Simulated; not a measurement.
# How bonds meet in amorphous Li₃PS₄

Amorphous Li₃PS₄ at 1.95 g/cm³. 120 atoms were held at 1500 K for 1 ps with the machine-learned potential MACE-MP-0b2 and cooled to 300 K within 6.6 ps, a quench that leaves the atoms little time to order. After that cell and atoms were relaxed with PBEsol.

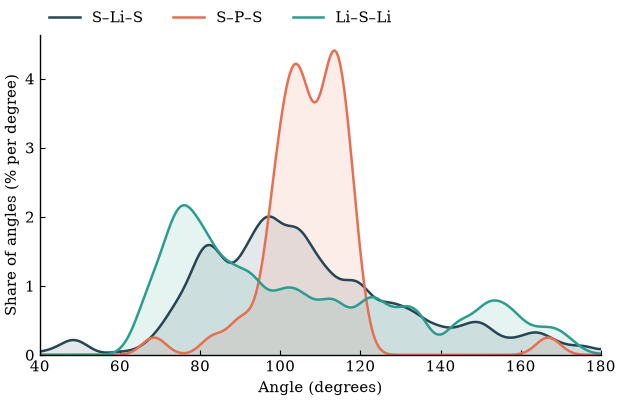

The S–Li–S angles average 106.0° with a standard deviation of 25.5°; 26 of the 45 Li atoms have four neighbours, 14 five and 5 six, counted to 3.2 Å. The S–P–S angles average 107.4° with a standard deviation of 12.4°; 9 of the 15 P atoms have three neighbours, 4 four and 2 two, counted to 3.0 Å. The Li–S–Li angles average 105.1° with a standard deviation of 30.2°. The curves are smoothed by 3°.

Values given without a source come from calculations.

Run time: 19 min on 4 threads of Arm Neoverse V1, shared host (cell relaxation, PBEsol, Li3PS4, 120 atoms, k-mesh 1×1×1, cutoff 420 eV).
